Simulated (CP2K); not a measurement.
# PM6 run of C2H7NOS (SMILES CNC(O)S)

What is the energy difference between two shapes of C2H7NOS at PM6? 

The results are computed with CP2K 2026.2.

4 further runs of the same task are left out: 1 that didn't finish, 3 set aside as unsound or not needed.

## Step 1: The structure to begin with

C2H7NOS has 12 atoms, charge 0, and is taken as a singlet. As SMILES, `CNC(O)S`. Geometry: a rough force-field guess. This is one conformer, not always the lowest.

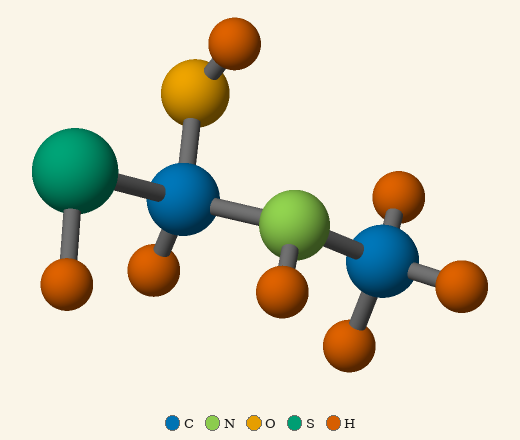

The structure, seen from a chosen angle (carbon blue, nitrogen green, oxygen amber, sulfur teal, hydrogen orange).

## Step 2: Energy and forces at PM6

File cp2k_ase.py:

```python
import numpy as np
from ase import Atoms
from ase.calculators.cp2k import CP2K

atoms = Atoms(['C', 'N', 'C', 'O', 'S', 'H', 'H', 'H', 'H', 'H', 'H', 'H'],
              positions=[(-0.845500, -0.666100, 1.137700),
                         (0.328100, -0.048200, 0.586600),
                         (0.178200, 0.227300, -0.838600),
                         (0.258000, -0.983500, -1.520700),
                         (1.645000, 1.177400, -1.373000),
                         (-1.749200, 0.064600, 0.986500),
                         (-0.745100, -0.786800, 2.204600),
                         (-1.081500, -1.573300, 0.663400),
                         (0.523000, 0.851500, 1.103200),
                         (-0.688900, 0.799400, -1.040900),
                         (0.953800, -1.449100, -1.138300),
                         (1.301100, 2.331800, -0.736600)])
atoms.set_cell([15.4, 15.9, 15.7])
atoms.center()
inp = """
&FORCE_EVAL
  METHOD Quickstep
  &DFT
    &QS
      METHOD PM6
      EPS_DEFAULT 1.0E-10
      &SE
        &COULOMB
          CUTOFF [angstrom] 50
          RC_RANGE [angstrom] 0
        &END COULOMB
        &EXCHANGE
          CUTOFF [angstrom] 50
          RC_RANGE [angstrom] 0
        &END EXCHANGE
      &END SE
    &END QS
    &POISSON
      PERIODIC NONE
      POISSON_SOLVER ANALYTIC
    &END POISSON
    &SCF
      SCF_GUESS ATOMIC
      EPS_SCF 1.0E-07
      MAX_SCF 40
      &OT
        MINIMIZER DIIS
        PRECONDITIONER FULL_ALL
      &END OT
      &OUTER_SCF
        EPS_SCF 1.0E-07
        MAX_SCF 10
      &END OUTER_SCF
    &END SCF
    &PRINT
      &MOMENTS
        PERIODIC F
        REFERENCE COM
        MAX_MOMENT 1
      &END MOMENTS
      &MO_CUBES
        NLUMO 5
        NHOMO -1
        WRITE_CUBE F
      &END MO_CUBES
      &HIRSHFELD OFF
      &END HIRSHFELD
    &END PRINT
  &END DFT
  &SUBSYS
  &END SUBSYS
&END FORCE_EVAL
"""
calculator = CP2K(command="cp2k.psmp -s", label="run", inp=inp, basis_set=None, basis_set_file=None, potential_file=None, pseudo_potential=None, xc=None, cutoff=None, max_scf=None, charge=None, uks=False,
            force_eval_method=None, print_level="LOW", poisson_solver=None, stress_tensor=False)
atoms.calc = calculator
e = atoms.get_potential_energy()
f = atoms.get_forces()
print(f"energy = {e:.6f} eV")
print("forces (eV/angstrom):")
for s, v in zip(atoms.get_chemical_symbols(), f):
    print(f"{s:2s} {v[0]:10.5f} {v[1]:10.5f} {v[2]:10.5f}")
```

On the command line:

```bash
$ OMP_NUM_THREADS=1 python cp2k_ase.py
```

Standard output:

```text
energy = -985.460275 eV
forces (eV/angstrom):
C    -2.66717    1.72761    0.62630
N     2.27514    1.31552    0.76730
C     0.48611    0.16892    0.00085
O    -1.34124    0.90204   -0.81078
S     0.59948    0.79624   -0.10255
H     0.54635   -1.08698    0.33461
H     0.07019   -0.33523    0.63387
H    -0.30738   -1.28205   -0.47000
H     0.17991   -0.61400   -0.05589
H    -1.48639    0.22645   -1.07345
H     1.38562   -1.69849    0.35733
H     0.25938   -0.12002   -0.20760
```

run.out:

```text
CP2K| version string:                                       CP2K version 2026.2
 CP2K| Input file name                                                   run.inp

 GLOBAL| Basis set file name                                           BASIS_SET
 GLOBAL| Potential file name                                           POTENTIAL
 GLOBAL| Coordinate file name                                      __STD_INPUT__
 GLOBAL| Method name                                                        CP2K
 GLOBAL| Project name                                                        run
 GLOBAL| Run type                                                   ENERGY_FORCE
 GLOBAL| FFT library                                                       FFTW3
 GLOBAL| Diagonalization library                                       ScaLAPACK
 GLOBAL| Global print level                                                  LOW
 GLOBAL| Total number of message passing processes                             1
 GLOBAL| Number of threads for this process                                    1
 GLOBAL| CPU model name                                 Intel(R) Xeon(R) 6975P-C

 GENERATE|  Preliminary Number of Bonds generated:                             0
 GENERATE|  Achieved consistency in connectivity generation.

[... 3 lines left out ...]
 *** WARNING in qs_kind_types.F:2264 :: Information provided in the input ***
[... 5 lines left out ...]
 *** WARNING in qs_kind_types.F:2264 :: Information provided in the input ***
[... 71 lines left out ...]
  Step     Update method      Time    Convergence         Total energy    Change
[... 17 lines left out ...]
  Heat of formation [kcal/mol]:                               -34.69070889008319
[... 14 lines left out ...]
  Step     Update method      Time    Convergence         Total energy    Change
[... 14 lines left out ...]
  Total energy [eV]:                                         -985.46027478312408
[... 4 lines left out ...]
  outer SCF iter =    2 RMS gradient =   0.54E-07 energy =        -36.2150003094
[... 2 lines left out ...]
 SE_DIPOLE| Dipole type                                             non-periodic
[... 1 line left out ...]
 SE_DIPOLE| Moment [Debye]          1.85626622      -1.66397158      -2.28167199
[... 2 lines left out ...]
 *** WARNING in qs_scf_post_se.F:140 :: Printing of MO cube files not ***
[... 28 lines left out ...]
 -------------------------------------------------------------------------------
```

Wall time 1.5 s (1 thread of Intel Xeon 6975P-C (Granite Rapids), shared host); peak memory 0.19 GiB.

## Step 3: The distorted shape at the same level

File job.py:

```python
import numpy as np
from ase import Atoms
from ase.calculators.cp2k import CP2K

atoms = Atoms(['C', 'N', 'C', 'O', 'S', 'H', 'H', 'H', 'H', 'H', 'H', 'H'],
              positions=[(-0.760442, -0.623138, 1.034227),
                         (0.368442, -0.153655, 0.609920),
                         (0.289581, 0.197257, -0.713055),
                         (0.285559, -0.907712, -1.566025),
                         (1.711793, 1.224409, -1.381233),
                         (-1.690989, 0.142694, 0.999558),
                         (-0.748926, -0.789641, 2.300552),
                         (-1.027564, -1.574981, 0.594657),
                         (0.560416, 0.936090, 0.926892),
                         (-0.519296, 0.769563, -1.034557),
                         (0.911740, -1.529304, -1.163575),
                         (1.397639, 2.259251, -0.791162)])
atoms.set_cell([15.4, 15.8, 15.9])
atoms.center()
cp2k_input = """
&FORCE_EVAL
   METHOD QS
   &DFT
      &QS
         METHOD PM6
         EPS_DEFAULT 1.0E-10
         &SE
            &COULOMB
               CUTOFF [angstrom] 50
               RC_RANGE [angstrom] 0
            &END COULOMB
            &EXCHANGE
               CUTOFF [angstrom] 50
               RC_RANGE [angstrom] 0
            &END EXCHANGE
         &END SE
      &END QS
      &POISSON
         PERIODIC NONE
         POISSON_SOLVER ANALYTIC
      &END POISSON
      ! self-consistent field
      &SCF
         SCF_GUESS ATOMIC
         EPS_SCF 1.0E-07
         MAX_SCF 40
         &OT
            MINIMIZER DIIS
            PRECONDITIONER FULL_ALL
         &END OT
         &OUTER_SCF
            EPS_SCF 1.0E-07
            MAX_SCF 10
         &END OUTER_SCF
      &END SCF
      &PRINT
         &MOMENTS
            PERIODIC F
            REFERENCE COM
            MAX_MOMENT 1
         &END MOMENTS
         &MO_CUBES
            NLUMO 5
            NHOMO -1
            WRITE_CUBE F
         &END MO_CUBES
         &HIRSHFELD OFF
         &END HIRSHFELD
      &END PRINT
   &END DFT
   &SUBSYS
   &END SUBSYS
&END FORCE_EVAL
"""
calculator = CP2K(command="cp2k.psmp -s", label="gas", inp=cp2k_input, basis_set=None, basis_set_file=None, potential_file=None, pseudo_potential=None, xc=None, cutoff=None, max_scf=None, charge=None, uks=False,
            force_eval_method=None, print_level="LOW", poisson_solver=None, stress_tensor=False)
atoms.calc = calculator
e = atoms.get_potential_energy()
f = atoms.get_forces()
print(f"energy = {e:.6f} eV")
print("forces (eV/angstrom):")
for s, v in zip(atoms.get_chemical_symbols(), f):
    print(f"{s:2s} {v[0]:10.5f} {v[1]:10.5f} {v[2]:10.5f}")
```

On the command line:

```bash
$ OMP_NUM_THREADS=1 python job.py
```

Standard output:

```text
energy = -983.253529 eV
forces (eV/angstrom):
C   -10.14668   -2.30330    7.69240
N     9.63562    5.90553    1.52310
C     0.80369    0.65355   -6.35018
O     0.09087   -0.42438   -0.27780
S     1.46518   -3.16526   -1.57591
H     0.99990   -1.49321   -0.07473
H     0.09741    0.12731   -3.03148
H    -0.57759   -0.68145   -0.06890
H     0.13512   -2.00784    1.53828
H    -2.23884    1.15498   -0.80395
H     0.47911   -1.18074   -0.32135
H    -0.74378    3.41480    1.75050
```

gas.out:

```text
CP2K| version string:                                       CP2K version 2026.2
 CP2K| Input file name                                                   gas.inp

 GLOBAL| Basis set file name                                           BASIS_SET
 GLOBAL| Potential file name                                           POTENTIAL
 GLOBAL| Coordinate file name                                      __STD_INPUT__
 GLOBAL| Method name                                                        CP2K
 GLOBAL| Project name                                                        gas
 GLOBAL| Run type                                                   ENERGY_FORCE
 GLOBAL| FFT library                                                       FFTW3
 GLOBAL| Diagonalization library                                       ScaLAPACK
 GLOBAL| Global print level                                                  LOW
 GLOBAL| Total number of message passing processes                             1
 GLOBAL| Number of threads for this process                                    1
 GLOBAL| CPU model name                                 Intel(R) Xeon(R) 6975P-C

 GENERATE|  Preliminary Number of Bonds generated:                             0
 GENERATE|  Achieved consistency in connectivity generation.

[... 3 lines left out ...]
 *** WARNING in qs_kind_types.F:2264 :: Information provided in the input ***
[... 5 lines left out ...]
 *** WARNING in qs_kind_types.F:2264 :: Information provided in the input ***
[... 71 lines left out ...]
  Step     Update method      Time    Convergence         Total energy    Change
[... 17 lines left out ...]
  Heat of formation [kcal/mol]:                                16.23460626351612
[... 14 lines left out ...]
  Step     Update method      Time    Convergence         Total energy    Change
[... 14 lines left out ...]
  Total energy [eV]:                                         -983.25352871421990
[... 4 lines left out ...]
  outer SCF iter =    2 RMS gradient =   0.66E-07 energy =        -36.1339038800
[... 2 lines left out ...]
 SE_DIPOLE| Dipole type                                             non-periodic
[... 1 line left out ...]
 SE_DIPOLE| Moment [Debye]          2.04326096      -1.05331873      -2.84166115
[... 2 lines left out ...]
 *** WARNING in qs_scf_post_se.F:140 :: Printing of MO cube files not ***
[... 28 lines left out ...]
 -------------------------------------------------------------------------------
```

Run time: 1.5 s. Hardware: 1 thread of Intel Xeon 6975P-C (Granite Rapids), shared host; peak memory 0.19 GiB.

## Step 4: Outcome

Level: PM6.

```
                              quantity           value
             first shape: total energy    -36.21500 Eh
            first shape: dipole moment          3.38 D
        first shape: heat of formation  -34.8 kcal/mol
         distorted shape: total energy    -36.13390 Eh
        distorted shape: dipole moment          3.66 D
    distorted shape: heat of formation   16.1 kcal/mol
energy change with the atoms displaced        2.207 eV
```

With the atoms displaced the energy rises by 2.21 eV (51 kcal/mol). The first shape isn't relaxed at this level, so the change isn't measured from a minimum.
